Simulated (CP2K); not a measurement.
# AM1 run of C3H8NSi− (SMILES CN1CC[SiH-]1)

What is the energy difference between two shapes of C3H8NSi− at AM1? 

The calculation is run with CP2K 2026.2.

4 further runs of the same task are left out: 3 that didn't finish, 1 set aside as unsound or not needed.

### 1 Starting point

C3H8NSi−: 13 atoms, total charge -1, spin state singlet. As SMILES, `CN1CC[SiH-]1`. Geometry: relaxed at GFN2-xTB.

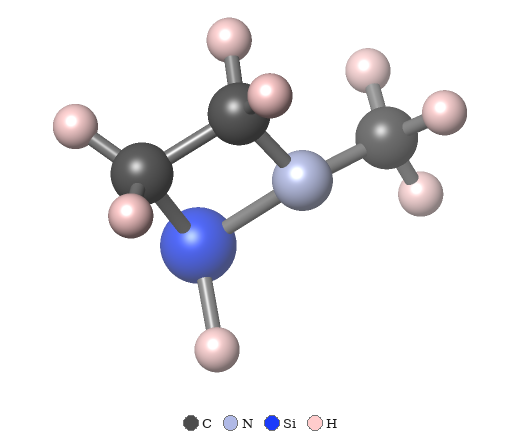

The structure, seen from a chosen angle (carbon dark grey, nitrogen light blue, silicon blue, hydrogen pink).

### 2 The energy at AM1

molecule.xyz

```xyz
13

C     -1.607570     0.852670     0.141830
N     -0.251930     0.544180    -0.097050
C      0.338680    -0.473160     0.714360
C      1.464110    -0.909620    -0.205650
Si     0.454750    -0.090910    -1.644250
H     -1.750750     1.363800     1.114520
H     -1.971280     1.515140    -0.648550
H     -2.271790    -0.045410     0.161940
H     -0.368870    -1.318090     0.899020
H      0.640520    -0.101030     1.719810
H      1.611390    -1.996560    -0.209970
H      2.418640    -0.448310     0.076830
H      1.294100     1.107280    -2.022830
```

gas.inp

```
&force_eval
    method QS
    &dft
        charge -1
        # Quickstep
        &qs
            method AM1
            eps_default 1.0E-10
            &se
                &coulomb
                    cutoff [angstrom] 50
                    rc_range [angstrom] 0
                &end
                &exchange
                    cutoff [angstrom] 50
                    rc_range [angstrom] 0
                &end
            &end
        &end
        # isolated system
        &poisson
            periodic NONE
            poisson_solver ANALYTIC
        &end
        &scf
            scf_guess ATOMIC
            eps_scf 1.0E-07
            max_scf 150
            added_mos 8
            &diagonalization
                algorithm STANDARD
            &end
            &mixing
                method DIRECT_P_MIXING
                alpha 0.4
            &end
        &end
        &print
            &moments
                periodic F
                reference COM
                max_moment 1
            &end
            &mo ON
                energies T
                occupation_numbers T
                ndigits 6
                &each
                    qs_scf 0
                &end
                add_last NUMERIC
            &end
            &hirshfeld OFF
            &end
        &end
    &end
    # atoms, cell and kinds
    &subsys
        # vacuum box
        &cell
            abc 20.7 19.5 19.7
            periodic NONE
        &end
        &topology
            coord_file_name molecule.xyz
            coord_file_format XYZ
            &center_coordinates
            &end
        &end
    &end
&end
&global
    project_name gas
    run_type ENERGY
    print_level MEDIUM
&end
```

On the command line:

```console
OMP_NUM_THREADS=1 cp2k.psmp -i gas.inp > gas.out 2>&1
```

What it wrote:

```text
CP2K| version string:                                       CP2K version 2026.2
[...]
 GLOBAL| Method name                                                        CP2K
[...]
 GLOBAL| Run type                                                         ENERGY
[...]
                             - Atoms:                                         13
[...]
                             - Spherical basis functions:                     28
[...]
 Number of electrons:                                                         30
[...]
     1 P_Mix/Diag. 0.40E+00    0.0     0.84720144       -20.7836491413 -2.08E+01
[...]
    26 DIIS/Diag.  0.43E-07    0.0     0.00000006       -28.8419553419  7.82E-14
  *** SCF run converged in    26 steps ***
  Core-core repulsion energy [eV]:                           2197.19600764493180
  Core Hamiltonian energy [eV]:                             -1227.88541965280160
  Two-electron integral energy [eV]:                        -3508.28021194935354
  Electronic energy [eV]:                                   -2982.02552562747860
  Total energy [eV]:                                         -784.82951798254646
  Atomic reference energy [eV]:                               784.93498587651777
  Heat of formation [kcal/mol]:                                 2.43214760635460
[...]
 SE_DIPOLE| Moment [Debye]          1.21320362       0.17032003      -3.95432031
 SE_DIPOLE| Derivative [a.u.]       0.00000000       0.00000000       0.00000000
 ENERGY| Total FORCE_EVAL ( QS ) energy [hartree]            -28.841955341916581
[...]
```

It took 0.24 s on 1 thread of Arm Neoverse V2, shared host.

### 3 The distorted shape

Changes to molecule.xyz since step 2:

```diff
@@ -3,3 +3,3 @@
 C     -1.607570     0.852670     0.141830
-N     -0.251930     0.544180    -0.097050
+N     -0.370068     0.747676    -0.259354
 C      0.338680    -0.473160     0.714360
```

molecule.inp

```
&GLOBAL
    PROJECT_NAME molecule
    RUN_TYPE ENERGY
    PRINT_LEVEL MEDIUM
&END

&FORCE_EVAL
    METHOD QUICKSTEP
    &DFT
        CHARGE -1
        &QS
            METHOD AM1
            EPS_DEFAULT 1.0E-10
            &SE
                &COULOMB
                    CUTOFF [angstrom] 50
                    RC_RANGE [angstrom] 0
                &END
                &EXCHANGE
                    CUTOFF [angstrom] 50
                    RC_RANGE [angstrom] 0
                &END
            &END
        &END
        ! no periodic images
        &POISSON
            PERIODIC NONE
            POISSON_SOLVER ANALYTIC
        &END
        ! SCF settings
        &SCF
            SCF_GUESS ATOMIC
            EPS_SCF 1.0E-07
            MAX_SCF 150
            ADDED_MOS 8
            &DIAGONALIZATION
                ALGORITHM STANDARD
            &END
            &MIXING
                METHOD DIRECT_P_MIXING
                ALPHA 0.4
            &END
        &END
        ! extra output
        &PRINT
            &MOMENTS
                PERIODIC F
                REFERENCE COM
                MAX_MOMENT 1
            &END
            &MO ON
                ENERGIES T
                OCCUPATION_NUMBERS T
                NDIGITS 6
                &EACH
                    QS_SCF 0
                &END
                ADD_LAST NUMERIC
            &END
            &HIRSHFELD OFF
            &END
        &END
    &END
    ! atoms, cell and kinds
    &SUBSYS
        &CELL
            ABC 20.7 19.5 19.7
            PERIODIC NONE
        &END
        &TOPOLOGY
            COORD_FILE_NAME molecule.xyz
            COORD_FILE_FORMAT XYZ
            &CENTER_COORDINATES
            &END
        &END
    &END
&END
```

On the command line:

```console
OMP_NUM_THREADS=1 cp2k.psmp -i molecule.inp > molecule.out 2>&1
```

What it wrote:

```text
CP2K| version string:                                       CP2K version 2026.2
[...]
 GLOBAL| Method name                                                        CP2K
[...]
 GLOBAL| Run type                                                         ENERGY
[...]
                             - Atoms:                                         13
[...]
                             - Spherical basis functions:                     28
[...]
 Number of electrons:                                                         30
[...]
     1 P_Mix/Diag. 0.40E+00    0.0     0.84591982       -20.8268157405 -2.08E+01
[...]
    24 DIIS/Diag.  0.35E-07    0.0     0.00000009       -28.7876174181  8.53E-14
  *** SCF run converged in    24 steps ***
  Core-core repulsion energy [eV]:                           2173.40683708640790
  Core Hamiltonian energy [eV]:                             -1226.12601527632296
  Two-electron integral energy [eV]:                        -3461.26345937727410
  Electronic energy [eV]:                                   -2956.75774496495978
  Total energy [eV]:                                         -783.35090787855211
  Atomic reference energy [eV]:                               784.93498587651777
  Heat of formation [kcal/mol]:                                36.52970933578821
[...]
 SE_DIPOLE| Moment [Debye]          1.09181126       0.38000762      -4.03016803
 SE_DIPOLE| Derivative [a.u.]       0.00000000       0.00000000       0.00000000
 ENERGY| Total FORCE_EVAL ( QS ) energy [hartree]            -28.787617418061302
[...]
```

It took 0.24 s on 1 thread of Arm Neoverse V2, shared host.

### 4 Outcome

Level: AM1.

| quantity | value |
| --- | --- |
| first shape: total energy | -28.84196 Eh |
| first shape: HOMO energy | -1.45 eV |
| first shape: LUMO energy | 6.63 eV |
| first shape: HOMO–LUMO gap | 8.08 eV |
| first shape: heat of formation | 2.4 kcal/mol |
| distorted shape: total energy | -28.78762 Eh |
| distorted shape: HOMO energy | -1.48 eV |
| distorted shape: LUMO energy | 6.58 eV |
| distorted shape: HOMO–LUMO gap | 8.06 eV |
| distorted shape: heat of formation | 36.5 kcal/mol |
| energy change with the atoms displaced | 1.479 eV |

What this shows: With the atoms displaced the energy rises by 1.48 eV (34 kcal/mol). The first shape isn't relaxed at this level, so the change isn't measured from a minimum.
